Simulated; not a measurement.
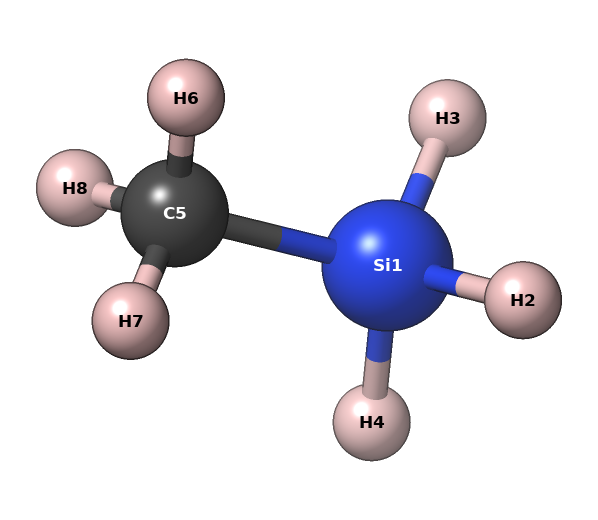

Atoms carry their numbers in the input. The geometry was computed by an optimisation with PBE0-D4/def2-TZVP.

Q: How are the neighbours of atom 5 arranged?

A: C5 has 4 neighbours (Si1 at 1.87, H6 at 1.09, H7 at 1.09, H8 at 1.09 Å); the arrangement is tetrahedral.

Q: Describe the coordination of atom 1.

A: Si1 has 4 neighbours (H2 at 1.49, H3 at 1.49, H4 at 1.49, C5 at 1.87 Å); the arrangement is tetrahedral.

The PBE0-D4/def2-TZVP relaxation behind this (8 atoms in its input) took 1.9 s (wall time) on 8 threads of Arm Neoverse V1. The host was shared with other jobs. The program was a development build.
